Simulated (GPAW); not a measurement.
# SnSb: crystal density minus free atoms

SnSb (space group F4̄3m, No. 216), a = 6.865 Å. Plotted is the density by PBE in GPAW (a 450 eV cutoff and 6 × 6 × 6 k-points) minus the superposed densities of free spherical atoms, in a plane that holds the shortest Sb–Sn distance. The cell and the atoms were relaxed with PBE first. Green marks more electrons than in the free atoms, pink fewer; grey discs hide the 0.65 Å about each nucleus in or near the plane.

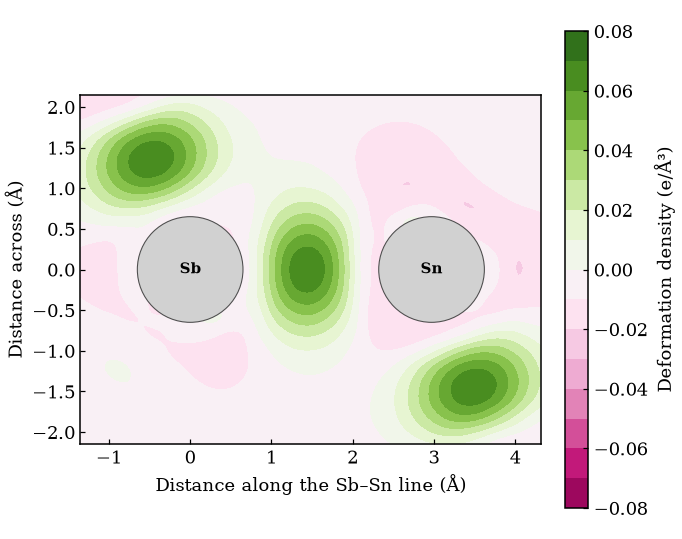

Sb and Sn are 2.97 Å apart, and the deformation density between them is highest about halfway, at 0.073 e/Å³. Summed over the region nearest to each atom, the charges are Sb −0.07 e and Sn +0.07 e (positive: electrons lost). Charges counted in this way are much smaller than oxidation numbers. In the whole cell, more than half an ångström from the nuclei, the deformation density runs from −0.030 to 0.073 e/Å³. Whether SnSb takes this structure at room conditions isn't tested here.

Unless a measurement is named, the values are calculated.

Run time: 6.2 s on 4 MPI ranks of Arm Neoverse V1, shared host (GPAW, SCF and density, PBE, SnSb, 2 atoms, k-mesh 6×6×6, cutoff 450 eV).
